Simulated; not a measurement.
## Electronic structure of H5MoN3O in real space

```xyz
10

N    -1.1124    0.6257   -1.1163
Mo    0.2085    0.0899   -0.1361
N     1.0761   -1.2397   -0.8181
N    -0.5500   -0.5208    1.5400
O     1.4358    1.5221    0.1099
H    -1.7100    0.5937   -1.9306
H     1.2933   -1.9483   -1.5039
H    -0.2028   -1.3257    2.0374
H    -1.4740   -0.2653    1.8508
H     1.1187    2.4171   -0.0304
```

Geometry: PBE0-D4/def2-TZVP; core potentials replace the inner electrons of Mo.

Level of theory: RKS PBE0-D4/def2-TZVPP.

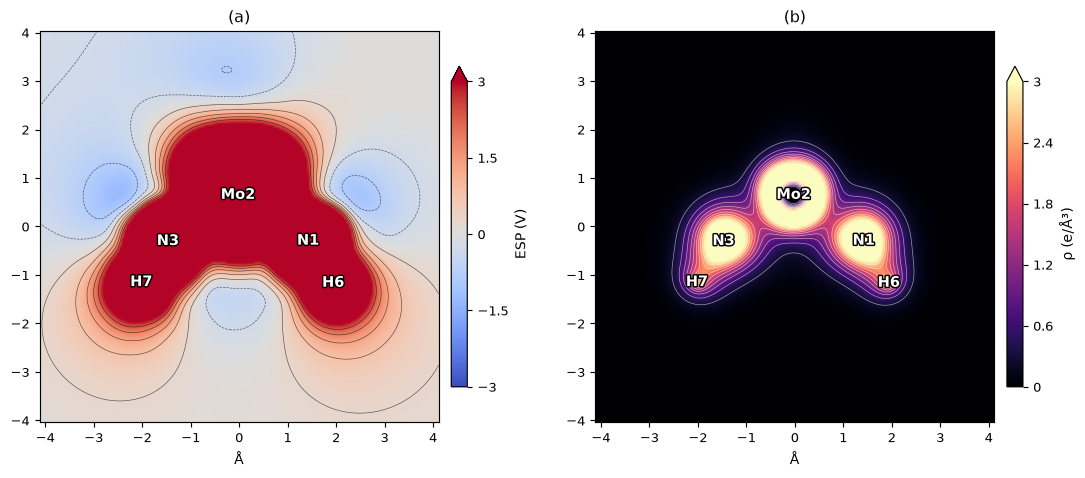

Figure 1. (a) electrostatic potential; (b) electron density on the plane of atoms Mo2, N1 and H6.

What does the map show?

Answer.
- Atoms in the plane: N, Mo and H.
- Mo–N (1.73 Å): the density is about 1.7 e/Å³ at the midpoint.
- N–H (1.01 Å): ρ is about 2.9 e/Å³ halfway.
- In this plane, outside the dense part of the molecule, the potential is most negative (−1.3 V) near N3.

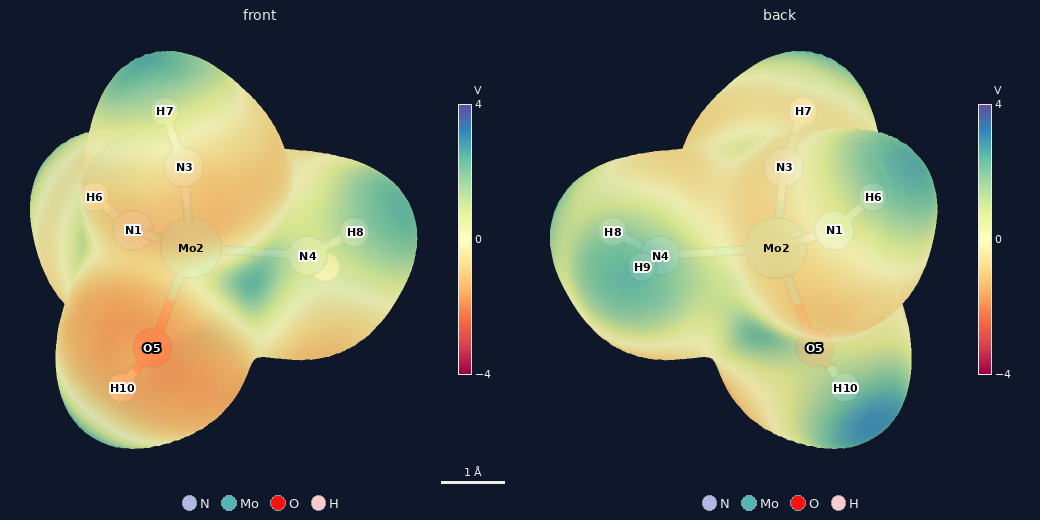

Figure 2. The molecular electrostatic potential painted on the density surface at 0.004 e/bohr³, seen from the front and from behind; the colour scale runs from red (negative) to blue (positive).

Where is the surface potential most negative and most positive?

Answer. The most negative region (about −1.8 V) lies over O5, the most positive (about +3.0 V) over H10. O5 is a likely acceptor of a hydrogen bond.

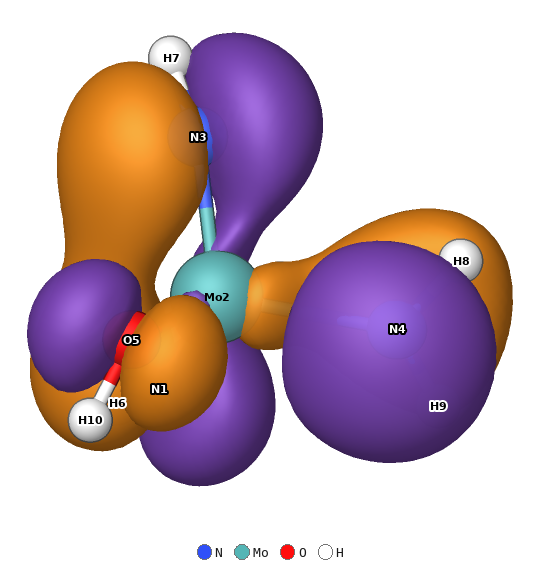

Figure 3. The HOMO at ±0.08 Å⁻³ᐟ² (orange and purple are the two phases), seen at a tilt.

Describe this orbital and give its energy.

Answer. By Hirshfeld shares it lies mainly on N4 (about 40 %), N3 (about 20 %), N1 (about 15 %), Mo2 (about 10 %) and O5 (about 10 %); largely a combination of lone pairs on N4, N3, N1 and O5. Its energy is −7.28 eV.

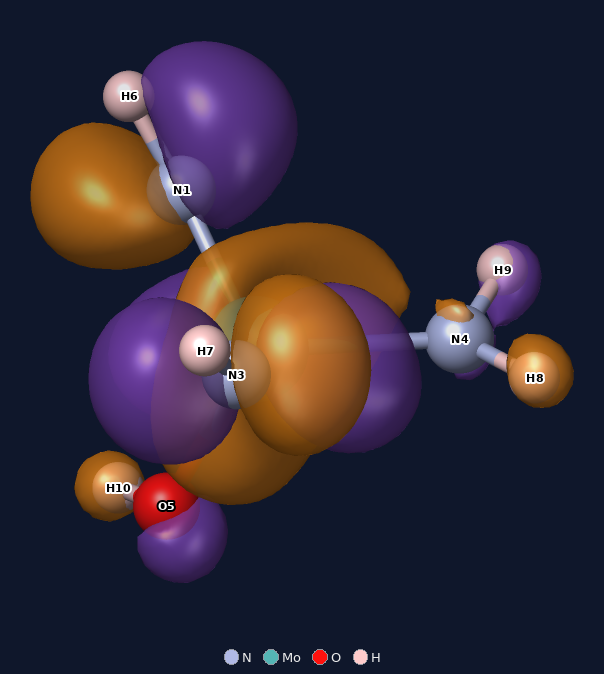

Figure 4. One frontier orbital at ±0.1 Å⁻³ᐟ² (orange and purple are the two phases), seen from one side.

Which orbital is it: HOMO or LUMO?

Answer. The LUMO, at −0.97 eV. Its weight (Hirshfeld) is mainly on Mo2 (about 50 %), N1 (about 15 %) and N3 (about 15 %).

Timing: a run of the PBE0-D4/def2-TZVPP single point behind this (10 atoms in its input) took 3.4 s on 4 threads of Arm Neoverse V1. Launch command: `dft run in.yaml --threads 4 --pin off --events-out ev --progress --plain --max-ram 10444MiB`. The host was shared, so the time is rough. The program was a development build.
